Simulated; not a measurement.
# Mg on the Au(111) surface

Mg atoms on one face of an Au(111) slab of four planes, one for every four atoms of the outermost plane. The atoms were relaxed with RPBE. Deeper planes are drawn paler.

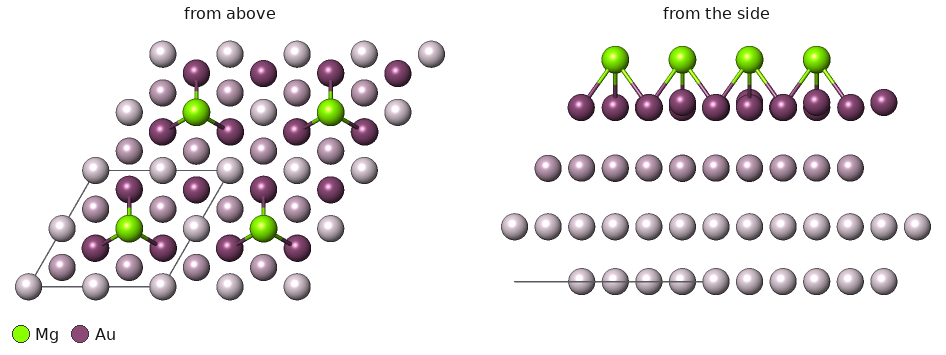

Each Mg sits in a hollow between three atoms, 2.00 Å above the outermost plane of Au, with Mg–Au distances of 2.66 Å. No atom of the second plane lies below it, which makes it the fcc hollow. Whether another site would be lower in energy isn't told by this run.

Run time: 3.2 min on 4 threads of Arm Neoverse V1, shared host (relaxation of atoms and DOS, RPBE, MgAu16, 17 atoms, k-mesh 6×6×1, cutoff 420 eV).
